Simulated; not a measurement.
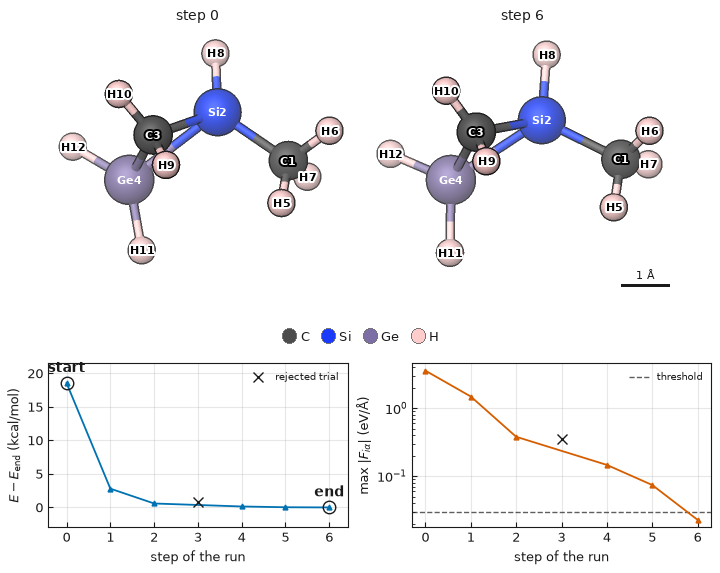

First and last geometry of a relaxation of C2H8GeSi (coarse preliminary run), with the history of the run. The picture is a ball-and-stick view, seen at a tilt.

The start comes from a force field.

These are results of RKS PBE-D4/def2-SVP, not measurements. (force threshold 0.03 eV/Å; at most 200 steps)

**What do the curves and the structures tell?**

It converged. The atom that moves furthest after the best rigid fit is H7 (0.43 Å). Largest moves by element: H 0.43 Å, Si 0.22 Å, C 0.17 Å, Ge 0.10 Å. Some distances before and after: C3–Ge4 1.875 → 2.034 Å, Si2–C3 1.797 → 1.901 Å, Si2–H8 1.436 → 1.504 Å, C1–Si2 1.818 → 1.886 Å. Among the angles between lasting bonds that change: H11–Ge4–H12 126.6° → 113.4°, C1–Si2–Ge4 109.2° → 121.4°, C1–Si2–H8 124.8° → 114.0°. After 5 accepted moves (6 points after the start) the energy has fallen by 18.6 kcal/mol. Largest force component: 3.6 eV/Å at the start, 0.023 eV/Å at the end. The line search rejected the trial step at point 3 of the run, counted from 0.

The run behind this (12 atoms in its input) needed 10 s of wall time on 4 threads of Arm Neoverse V1. The command was `dft run in.yaml --threads 4 --pin off --events-out ev --progress --plain --max-ram 10444MiB`. The host was shared with other jobs. The program was a development build.
